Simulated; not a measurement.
A series of calculations on SiH$_{4}$O

## 1. Relaxation

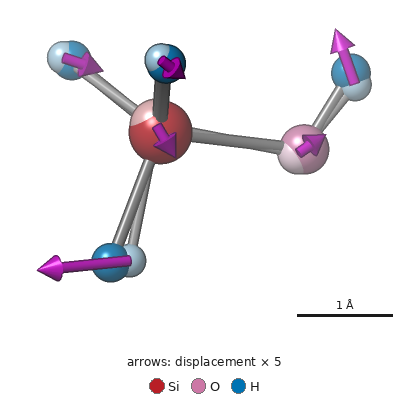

A relaxation of SiH₄O. The starting structure is drawn faded, the final one solid; purple arrows show the displacements, magnified 5 times. The two geometries are superimposed by the best rigid fit.

The picture is a ball-and-stick view, seen at a tilt.

The run was meant to prepare an end point of a later path (reaction) calculation, from a guessed geometry; whether the relaxed structure still is that end point isn't judged here.

All numbers below come from RKS B3LYP-D4/def2-SVP. Set-up: no spin polarisation; force threshold 0.03 eV/Å; at most 50 steps.

Q: Which element moves most?

A: Hydrogen: up to 0.22 Å, against 0.08 Å for silicon.

Q: What happened in the run?

A: Over 4 geometry steps the energy falls by 4.00 kcal/mol. The largest force component goes from 1 to 0.012 eV/Å. An H atom moves most after the best rigid fit: 0.22 Å. Largest moves by element: H 0.22 Å, Si 0.08 Å, O 0.07 Å. Some distances before and after: H–Si 1.455 → 1.485 Å. Among the angles between lasting bonds that change: O–Si–H 92.0° → 106.2°, Si–O–H 121.2° → 117.5°, H–Si–H 113.1° → 109.4°. The run took 7.8 s on 1 thread of AMD EPYC 7R43 64-Core Processor (Zen 3), on a shared host, peak memory 0.12 GiB.

## 2. Relaxation

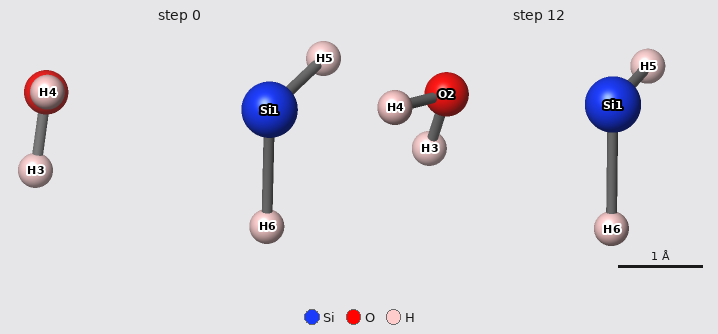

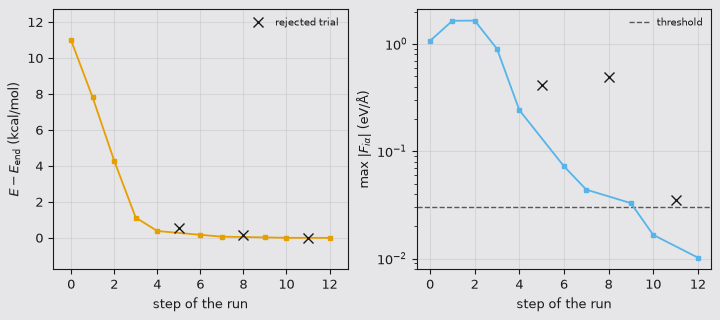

First and last geometry of a relaxation of SiH$_{4}$O, with the history of the run. Style: ball-and-stick. Shown face on.

The run was meant to prepare an end point of a later path (reaction) calculation, from a guessed geometry; whether the relaxed structure still is that end point isn't judged here.

Computed with an electronic-structure code, RKS B3LYP-D4/def2-SVP.

Input
```yaml
crystal:
  periodic: [false, false, false]
  atoms:
    - { symbol: Si, position_ang: [-0.120913, 0.079846, -0.916035] }
    - { symbol: O, position_ang: [1.1516, 0.195621, 1.639302] }
    - { symbol: H, position_ang: [0.757209, -0.606476, 2.016593] }
    - { symbol: H, position_ang: [1.768442, -0.150873, 0.953263] }
    - { symbol: H, position_ang: [-1.127312, 1.187866, -0.613828] }
    - { symbol: H, position_ang: [-1.008526, -0.987384, -0.260696] }
basis:
  gaussian: { orbitals: def2-SVP }
hamiltonian:
  xc: b3lyp
  dispersion: d4
relax:
  f_tol: 0.03
  max_steps: 50
```

Command:
```bash
dft run input.yaml --threads 1 --pin off --max-ram 2048MiB --backend cpu --events-out ev --progress --plain --runs-dir out
```

Did the run converge, and what did it change?

It converged. After 9 accepted moves (12 points after the start) the energy has fallen by 11.0 kcal/mol. The largest force component goes from 1.1 to 0.01 eV/Å. The line search rejected the trial steps at points 5, 8, 11 of the run, counted from 0. O2 moves most after the best rigid fit: 0.57 Å. By element the largest moves are O 0.57 Å, H 0.53 Å, Si 0.20 Å. Near-neighbour distances that change, for instance: Si1–O2 2.857 → 2.101 Å, O2–H4 0.985 → 0.969 Å, Si1–H6 1.535 → 1.542 Å, Si1–H5 1.527 → 1.531 Å. Among the angles between lasting bonds that change: H3–O2–H4 103.6° → 106.9°.

Limits of the set-up: the start holds two separate molecules, 2.7 Å apart at their closest, whose relative position is a soft coordinate.

## 3. Path

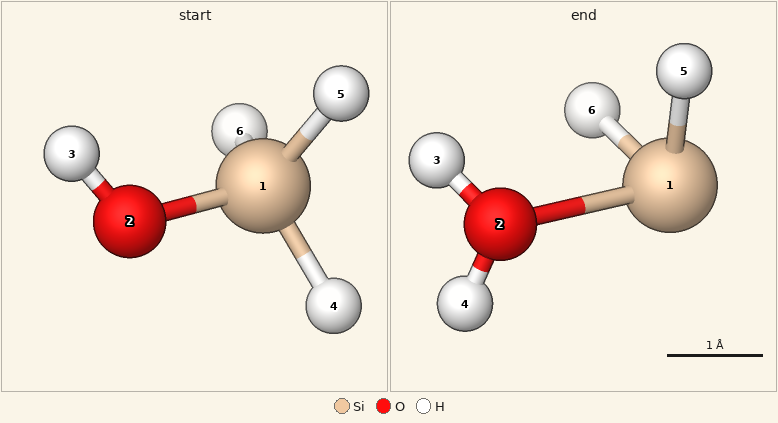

The two relaxed end points of a path for SiH$_{4}$O. Style: ball-and-stick. Shown at a tilt.

These are results of RKS B3LYP-D4/def2-SVP, not measurements.

Set-up: 5 movable images; climbing image; force threshold 0.03 eV/Å; iteration limit 60.

Start:
```xyz
6

Si    0.3009   -0.0207    0.0795
O     0.5940   -0.1143    1.7199
H    -0.1697   -0.1730    2.3053
H     1.6312    0.0551   -0.5754
H    -0.4999    1.1894   -0.2811
H    -0.4361   -1.2179   -0.4296
```

End:
```xyz
6

Si    0.0282    0.1928   -0.7504
O     0.9501    0.1413    1.1370
H     0.4097   -0.3044    1.8075
H     1.7969   -0.3286    1.0992
H    -1.0335    1.1041   -0.1284
H    -0.7308   -1.0867   -0.3463
```

Q: What barrier does the band find between them, and by what path?

A: Forward barrier 316.6 kJ/mol, backward barrier 95.0 kJ/mol, with image 4 at the top; the reaction energy is +221.6 kJ/mol. A hydrogen atom shifts from one atom to another. Breaking: Si1–H4 (1.48 → 1.62 at the top → 2.61 Å). Forming: O2–H4 (2.52 → 1.29 at the top → 0.97 Å). The band converged in 19 iterations. The largest component of the band force went from 5.5 to 0.0084 eV/Å. The climbing image converged on the top of the path. Its vibrational analysis gives one imaginary mode (1476i cm⁻¹), as a transition state must have.

Energies of the converged images:

| image | path (Å) | E (kJ/mol) |
| --- | --- | --- |
| 0 | 0.00 | 0.0 |
| 1 | 0.63 | 2.4 |
| 2 | 1.27 | 1.9 |
| 3 | 1.90 | 118.1 |
| 4 | 2.54 | 316.6 |
| 5 | 3.24 | 229.5 |
| 6 | 3.94 | 221.6 |

The geometry at the top of the path:

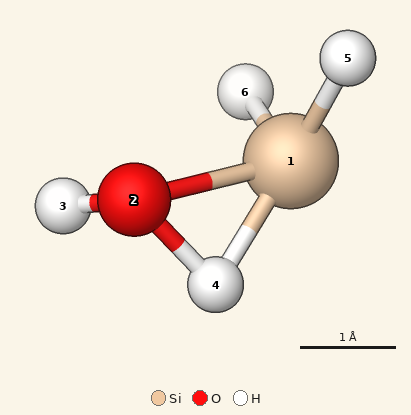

Cost: 2.1 min on 1 thread of AMD EPYC 7R43 64-Core Processor (Zen 3) (shared host), peak memory 0.11 GiB.
